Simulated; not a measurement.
# Si/GaP/CoSi2: a contact from a semiconductor to a metal, part 6 of 6

Is Si/GaP/CoSi2 a contact for electrons or for holes? The semiconductor is Si diamond(111), undoped, with its far face capped by hydrogen, and the metal is CoSi2 fluorite(111) turned by 180 degrees (type B), with GaP zinc blende(111) between them (whole bilayers). After relaxation the nearest pair at the metal is Si–Ga at 2.48 Å, along the normal. The common net has a side of 3.896 Å, which strains the semiconductor by +0.7 %, the layer between by +0.0 % and the metal by +2.8 %, against typed lattice constants near PBE's. The first steps treat the bulk crystals alone.

PBE DFT, plane waves, PAW files (the session's first sound run).

So far. Step 7 (T(E) from the semiconductor into the metal, atomic …): The semiconductor's channels close between -0.40 and +0.20 eV. In the worse lead the potential repeats within 32 meV, which the program flags as too much for a lead, so the lead is short or a field runs through it.

### 9. The first cell with another functional, cutoff 500 eV

This step: r2SCAN DFT, plane waves, PAW files; ballistic transmission by layer matching between semi-infinite leads.

System of this step: Si/GaP/CoSi2. The cell holds 52 atoms: 38 Si, 2 P, 2 Ga, 9 Co and 1 H. Cell: a = 3.896 Å, b = 3.896 Å, c = 92.890 Å, α = 90.0°, β = 90.0°, γ = 120.0°. Regions: left electrode, 20 atoms (20 Si); barrier, 4 atoms (2 P and 2 Ga); right electrode, 27 atoms (18 Si and 9 Co). Vacuum lies along c.

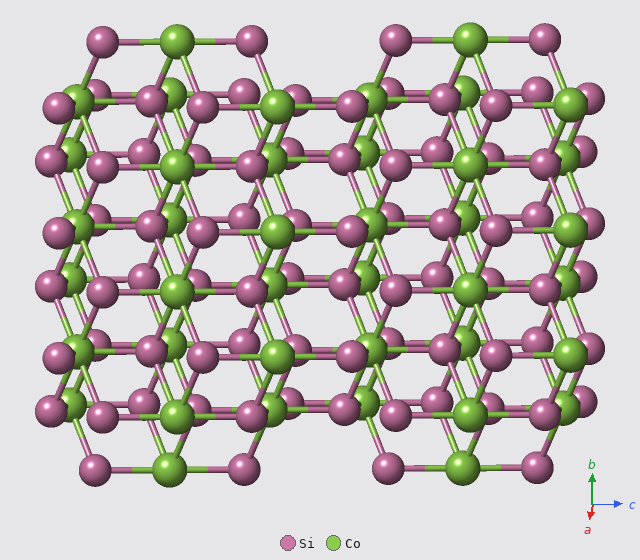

The cell of this step (silicon pink, phosphorus teal, gallium orange, cobalt green, hydrogen grey). Drawn is a stretch of 17 Å of the 65 Å that the atoms span along c, seen along the normal of the bc plane, with neighbouring cells across it.

r2SCAN opens the gap somewhat, so the first cell is run again with it to see how the barriers share the change.

Contents of input.yaml:

```yaml
crystal:
  lattice:
    - [3.896, 0.0, 0.0]
    - [-1.948, 3.3740349731, 0.0]
    - [0.0, 0.0, 92.8904994196]
  atoms:
    - { symbol: Si, position: [0.66666667, 0.33333333, 0.1668631356] }
    - { symbol: Si, position: [0.0, 0.0, 0.1752535288] }
    - { symbol: Si, position: [0.0, 0.0, 0.2007645336] }
    - { symbol: Si, position: [0.33333333, 0.66666667, 0.2091549268] }
    - { symbol: Si, position: [0.33333333, 0.66666667, 0.2346659316] }
    - { symbol: Si, position: [0.66666667, 0.33333333, 0.2430563248] }
    - { symbol: Si, position: [0.66666667, 0.33333333, 0.2685673296] }
    - { symbol: Si, position: [0.0, 0.0, 0.2769577228] }
    - { symbol: Si, position: [0.0, 0.0, 0.3024687276] }
    - { symbol: Si, position: [0.33333333, 0.66666667, 0.3108591208] }
    - { symbol: Si, position: [0.33333333, 0.66666667, 0.3363701256] }
    - { symbol: Si, position: [0.66666667, 0.33333333, 0.3447605188] }
    - { symbol: Si, position: [0.66666667, 0.33333333, 0.3702715236] }
    - { symbol: Si, position: [0.0, 0.0, 0.3786619168] }
    - { symbol: Si, position: [0.0, 0.0, 0.4041729216] }
    - { symbol: Si, position: [0.33333333, 0.66666667, 0.4125633148] }
    - { symbol: Si, position: [0.33333333, 0.66666667, 0.4380743195] }
    - { symbol: Si, position: [0.66666667, 0.33333333, 0.4464647128] }
    - { symbol: Si, position: [0.66666667, 0.33333333, 0.471936348] }
    - { symbol: Si, position: [0.0, 0.0, 0.4799512712] }
    - { symbol: P, position: [0.0, 0.0, 0.5045422684] }
    - { symbol: Ga, position: [0.33333333, 0.66666667, 0.5133226367] }
    - { symbol: P, position: [0.33333333, 0.66666667, 0.5386844289] }
    - { symbol: Ga, position: [0.66666667, 0.33333333, 0.547608173] }
    - { symbol: Si, position: [0.66666667, 0.33333333, 0.5742894508] }
    - { symbol: Co, position: [0.33333333, 0.66666667, 0.5807309538] }
    - { symbol: Si, position: [0.0, 0.0, 0.5874396583] }
    - { symbol: Si, position: [0.33333333, 0.66666667, 0.6046288933] }
    - { symbol: Co, position: [0.0, 0.0, 0.612399604] }
    - { symbol: Si, position: [0.66666667, 0.33333333, 0.6201703147] }
    - { symbol: Si, position: [0.0, 0.0, 0.6373595498] }
    - { symbol: Co, position: [0.66666667, 0.33333333, 0.6451302605] }
    - { symbol: Si, position: [0.33333333, 0.66666667, 0.6529009712] }
    - { symbol: Si, position: [0.66666667, 0.33333333, 0.6700902062] }
    - { symbol: Co, position: [0.33333333, 0.66666667, 0.6778609169] }
    - { symbol: Si, position: [0.0, 0.0, 0.6856316276] }
    - { symbol: Si, position: [0.33333333, 0.66666667, 0.7028208626] }
    - { symbol: Co, position: [0.0, 0.0, 0.7105915733] }
    - { symbol: Si, position: [0.66666667, 0.33333333, 0.718362284] }
    - { symbol: Si, position: [0.0, 0.0, 0.7355515191] }
    - { symbol: Co, position: [0.66666667, 0.33333333, 0.7433222298] }
    - { symbol: Si, position: [0.33333333, 0.66666667, 0.7510929405] }
    - { symbol: Si, position: [0.66666667, 0.33333333, 0.7682821755] }
    - { symbol: Co, position: [0.33333333, 0.66666667, 0.7760528862] }
    - { symbol: Si, position: [0.0, 0.0, 0.7838235969] }
    - { symbol: Si, position: [0.33333333, 0.66666667, 0.801012832] }
    - { symbol: Co, position: [0.0, 0.0, 0.8087835427] }
    - { symbol: Si, position: [0.66666667, 0.33333333, 0.8165542533] }
    - { symbol: Si, position: [0.0, 0.0, 0.8337434884] }
    - { symbol: Co, position: [0.66666667, 0.33333333, 0.8415141991] }
    - { symbol: Si, position: [0.33333333, 0.66666667, 0.8492849098] }
    - { symbol: H, position: [0.66666667, 0.33333333, 0.1507150902] }
kpoints:
  mp_grid: { grid: [8, 8, 1] }
scf:
  occupations: { method: fermi_dirac, width: 0.1 }
  max_iter: 150
hamiltonian:
  xc: r2scan
efield:
  axis: 3
  dipole_correction: true
output:
  transmission:
    kmesh: [12, 12]
    e_range: [-2.5, 2.5]
    de: 0.05
    leads: [[8, 10], [37, 40]]
  dos: { projected: true, e_range: [-6, 5], de: 0.05 }
  write_potential: true
  write_density: true
  volumetric_format: npy
```

Launch:

```console
$ dft run input.yaml --threads 8 --pin off --max-ram 24576MiB --backend cpu --events-out ev --progress --plain --runs-dir out
```

Numbers of over 12 decimals in the logs are rounded to 6 here.

What it wrote:

```text
[...]
Crystal: 52 atoms, lattice volume = 1221.068 Å³
Basis set: ecut = 500 eV, 30885 PW (Γ), exchange–correlation on 120×120×2880 points (64 copies of the dense FFT grid, shifted against one another)
Bands: 223, of which v1, the nominal top of the filled ones, is band 171 counted from 1 (170 counted from 0)
Symmetry: 6 space group operations
[...]
k-points: 10 of 64 (time reversal used)
[...]
SCF iter   1: F=—  HF=-79592.288804 eV  |F-HF|=—  |Δ(HF+E_count)|=         —  Δρ=1.29e-2  dr2=1.46e1  dr2_τ=6.47e-1  ethr=1.77e-3  p=-0.076 e·Å  D=-1.12e-2 V/Å  ΔV_dip=1.04 eV  dr2_dipole=4.94e0  V_vac-E_F(+/−)=4.79/3.75 eV  ⟨swp⟩=9.3  Hψ=12162  notcnv=0  defer=108
[...]
SCF iter  21: F=-79592.905164 eV  HF=-79592.905164 eV  |F-HF|=2.87e-8  |Δ(HF+E_count)|=   6.21e-8  Δρ=9.36e-7  dr2=2.27e-8  dr2_τ=9.87e-10  ethr=2.92e-11  p=-0.064 e·Å  D=-9.48e-3 V/Å  ΔV_dip=0.88 eV  dr2_dipole=8.62e-10  V_vac-E_F(+/−)=5.11/4.23 eV  ⟨swp⟩=2.7  Hψ=4437  notcnv=0
SCF 1 converged in 21 iterations: F = -79592.905164 eV  dr2 = 2.27e-8
[...]
transmission: 118 of 1121 steps passed
transmission: 227 of 1121 steps passed
[...]
transmission: 1121 of 1121 steps passed
[...]
SCF converged after 21 iterations
Free energy (F): -79592.905164 eV
[...]
Internal energy: -79592.542795 eV  (E = F + TS)
E sigma→0 (E₀):  -79592.723980 eV
Entropy (-TS):   -0.362369 eV (-6.969 meV/atom)
Fermi energy:    4.929983 eV
Dipole field:    D = -0.009468 V/Å  (p = -0.063894 e·Å, saw-weighted, corrected)
Work function:   Φ+ = 5.1109 eV   Φ− = 4.2314 eV
[...]
--- Band table (eV; the first three rows and the last of 10) ---
  k-point 0: bands = [... 167 lower, 6.0089, 6.0974, 6.1026, 6.1252, 6.1252, 6.2196, 6.3593, 6.4981, ... 48 higher]
  k-point 1: bands = [... 167 lower, 5.8843, 5.9803, 6.0319, 6.1463, 6.3218, 6.4331, 6.4496, 6.4755, ... 48 higher]
  k-point 2: bands = [... 167 lower, 4.7877, 4.9276, 5.1021, 5.4232, 5.4949, 5.5635, 5.7170, 5.7395, ... 48 higher]
  k-point 9: bands = [... 167 lower, 4.0780, 4.2048, 4.3336, 4.4338, 4.4482, 4.4787, 4.4804, 5.0493, ... 48 higher]
--- Transmission ---
  basis      : 139 plane waves across, 59 finite elements along
  points     : 19, standing for a mesh of 12 x 12
[...]
channels       : 0.000000e0 a spin
[...]
slowest decay  : 0.1077 /Å at (0.0000, 0.0000)
[...]
channels       : 1.270833e0 a spin
[...]
slowest decay  : 0.0432 /Å at (0.4167, 0.0833)
  junction   : crystal 0 to crystal 1, 29.67 to 64.49 Å
    transmission   : 0.000000e0 a spin
[...]
```

Run time: 6.4 min. Hardware: 8 threads of Arm Neoverse V2, shared host; peak memory 14 GiB.

Numbers from this step:

```
free energy                      : -79592.9052 eV
Fermi energy                     : 4.930 eV
channels of the upper lead       : 1.271
potential step in the lower lead : 28.9 meV
potential step in the upper lead : 9.8 meV
work function, upper face        : 5.111 eV
work function, lower face        : 4.231 eV
dipole along the normal          : -0.06389 e·Å
dipole field                     : -0.009468 V/Å
```

One spin. Table of transmission, zone mean by energy, zero at the Fermi level:

```csv
energy (eV),"transmission, zone mean"
-2.5000,0.561
-2.2500,0.471
-2.0000,0.289
-1.7500,0.148
-1.5500,0.218
-1.5000,0.153
-1.2500,0.00586
-1.0000,0.00606
-0.7500,0.00169
-0.5000,0
-0.2500,0
0.0000,0
0.2500,0
0.5000,0.00501
0.7500,0.0103
1.0000,0.0321
1.2500,0.0408
1.4000,0.0959
1.5000,0.0268
1.7500,0.212
2.0000,0.263
2.2500,0.443
2.5000,0.601
```

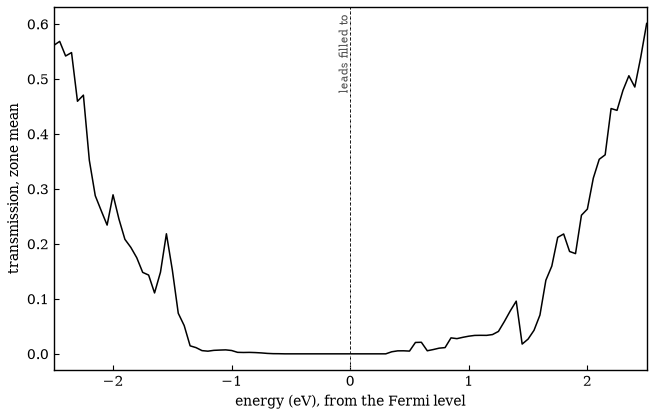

Transmission, zone mean, plotted against energy.

One spin. Table of open channels, zone mean by energy, zero at the Fermi level:

```csv
energy (eV),lower lead,upper lead
-2.500,1.59,1.15
-2.000,1.34,1.49
-1.500,0.604,1.78
-1.000,0.312,1.59
-0.500,0,1.79
0.000,0,1.27
0.500,0.208,0.979
1.000,0.75,0.653
1.500,1.40,0.431
2.000,2.11,0.882
2.500,1.83,1.58
```

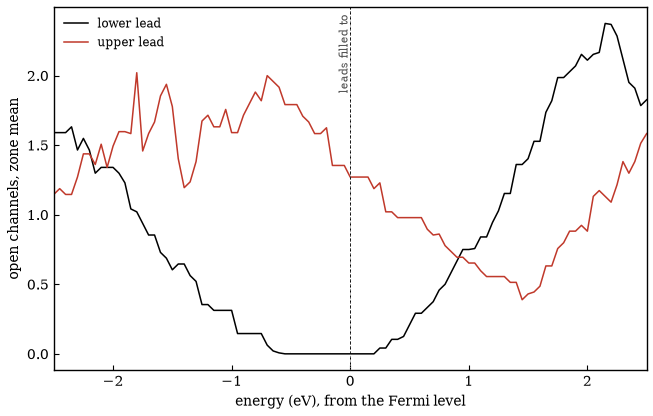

Open channels, zone mean, plotted against energy.

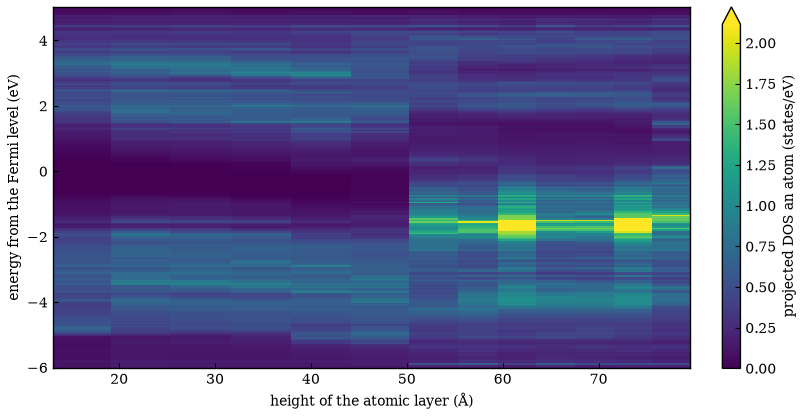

Projected DOS an atom over height of the atomic layer and energy from the Fermi level. Layers: H Si Si Si Si Si Si Si Si Si Si Si Si Si Si Si Si Si Si Si Si P Ga P Ga Si Co Si Si Co Si Si Co Si Si Co Si Si Co Si Si Co Si Si Co Si Si Co Si Si Co Si; projections on atoms miss part of the total, and the computed bands can run out at the top of the range; a column is the mean of 4 neighbouring layers, the last of those left over.

The semiconductor's channels close between -0.60 and +0.25 eV. In the worse lead the potential repeats within 29 meV, which the program flags as too much for a lead, so the lead is short or a field runs through it.

### 10. A repeat with changed settings

This step: PBE DFT, plane waves, PAW files; ballistic transmission by layer matching between semi-infinite leads; changed: output.transmission.bias = [0.5].

The setting was drawn as a possible misstep, on purpose. Where the input is shown as a difference, that is against the step before, not the twin.

input.yaml: that of step 9 with these lines changed.

```diff
@@ -64,3 +64,3 @@
 hamiltonian:
-  xc: r2scan
+  xc: pbe
 efield:
@@ -74,2 +74,3 @@
     leads: [[8, 10], [37, 40]]
+    bias: [0.5]
   dos: { projected: true, e_range: [-6, 5], de: 0.05 }
```

What it wrote:

```text
Error: YAML parse error: error: line 75 column 5: unknown field `bias`, expected one of leads, temperature, e_range, de, kmesh, mesh_tolerance, kpoints, reduced_basis
  --> <input>:75:5
   |
73 |     de: 0.05
74 |     leads: [[8, 10], [37, 40]]
75 |     bias: [0.5]
   |     ^ unknown field `bias`, expected one of leads, temperature, e_range, de, kmesh, mesh_tolerance, kpoints, reduced_basis
76 |   dos: { projected: true, e_range: [-6, 5], de: 0.05 }
77 |   write_potential: true
   |
```

It took 0.02 s on 8 threads; peak memory 0.022 GiB.

The program refused the input before any cycle.

The program's message: “Error: YAML parse error: error: line 75 column 5: unknown field `bias`, expected one of leads, temperature, e_range, de, kmesh, mesh_tolerance, kpoints, reduced_basis”

The change that led to it: output.transmission.bias = [0.5].

### 11. Outcome

```json
{
  "valence edge of the semiconductor lead against the Fermi level, 4 planes": "-0.40 eV",
  "conduction edge of the semiconductor lead against the Fermi level, 4 planes": "+0.20 eV",
  "valence edge of the semiconductor lead against the Fermi level, 6 planes": "-0.40 eV",
  "conduction edge of the semiconductor lead against the Fermi level, 6 planes": "+0.20 eV",
  "valence edge of the semiconductor lead against the Fermi level, 8 planes": "-0.40 eV",
  "conduction edge of the semiconductor lead against the Fermi level, 8 planes": "+0.20 eV",
  "valence edge of the semiconductor lead against the Fermi level, r2SCAN": "-0.60 eV",
  "conduction edge of the semiconductor lead against the Fermi level, r2SCAN": "+0.25 eV"
}
```

In words: The metal's Fermi level lies in the gap of the semiconductor, 0.20 eV under the first conduction channel and 0.40 eV over the last valence one, as read in the lead, away from the contact; bands can bend on the way there. The edges are read from the typed mesh and energy grid, to 0.05 eV at best; the semiconductor's potential still steps by 27 meV a period, so they depend on where the lead is cut. Adding 4 atomic planes to the layer under the metal moves the conduction edge by +0.00 eV, about one grid step or less. r2SCAN moves the edges to -0.60 and +0.25 eV, 0.85 eV apart on the grid against 0.60 eV. The semiconductor is undoped and only a few nanometres thick, with its far face capped by hydrogen. A semilocal functional narrows gaps, and the two barriers add up to the gap, so their sum is too small. No spin-orbit coupling, phonons, disorder or image charges enter; the interfaces are ordered, one cell wide and lattice-matched by strain. Semilocal gaps are too small, which can bring a band edge of the barrier nearer to the Fermi level than it is.

[Logs are printed without paths, hosts, clocks, repeated set-up lines and the standing remarks that a program may print on its own settings, such as how far it seeks lower states.]

[Hosts, paths, dates, database ids (printed as entryN), source tags and the programs' standing remarks are cut or masked in the printed files.]
